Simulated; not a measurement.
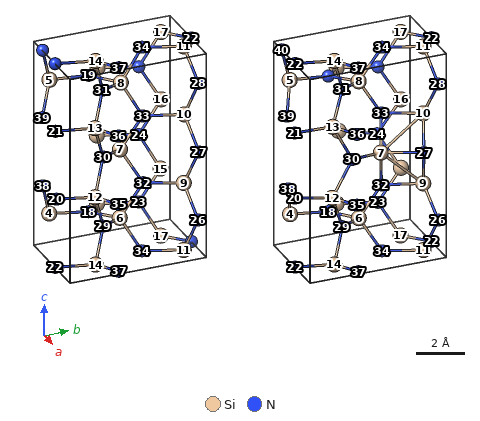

Two geometries of a defect cell of composition Si17N23, drawn at one scale. One is the start of a relaxation, the other its converged end. The picture is a ball-and-stick view of the cell of the calculation (origin shifted), seen slightly off an axis.

All numbers below come from DFT, PBEsol, PAW, plane waves. (plane-wave cutoff 420 eV; k-point mesh 1 × 1 × 1; mesh shifted by (0.25, 0.25, 0.25); collinear spin; atoms relaxed in a fixed cell; force threshold 0.03 eV/Å; at most 80 steps)

### Which geometry has the lower energy?

The right one is the relaxed one. Over 14 accepted moves (15 points after the start) the energy falls by 3.536 eV per cell of the calculation. The largest force component goes from 2.5 to 0.023 eV/Å. The line search rejected the trial step at point 12 of the run. A Si atom moves most: 1.02 Å roughly along [3 2 0]. By element the largest moves are Si 1.02 Å, N 0.65 Å. The cell doesn't change. Some distances before and after: Si–Si 3.022 → 4.652 Å, N–Si 3.332 → 1.807 Å, N–Si 3.306 → 2.079 Å, Si–Si 3.087 → 2.473 Å. New bonds form: N–Si (3.31 → 2.08 Å), N–Si (3.33 → 1.81 Å). Bond angles that change, for instance: Si–N–Si 125.5° → 91.1°, Si–N–Si 125.5° → 91.1°, Si–N–Si 124.8° → 100.6°.

Limits of the set-up: the periodic images lie only 7.6 Å apart, so the values are limited by the cell's size.

Cost: the PBEsol relaxation behind this (40 atoms in its input) took 27 s (wall time) on one NVIDIA H100 GPU, with 2 threads of AMD EPYC 7R13. Launch command: `dft run in.yaml --threads 2 --pin off --max-ram 30400MiB --runs-dir r --events-out ev --progress --plain --backend cuda --devices 0, --max-vram 18GiB`. The host was shared, and the program was a development build.
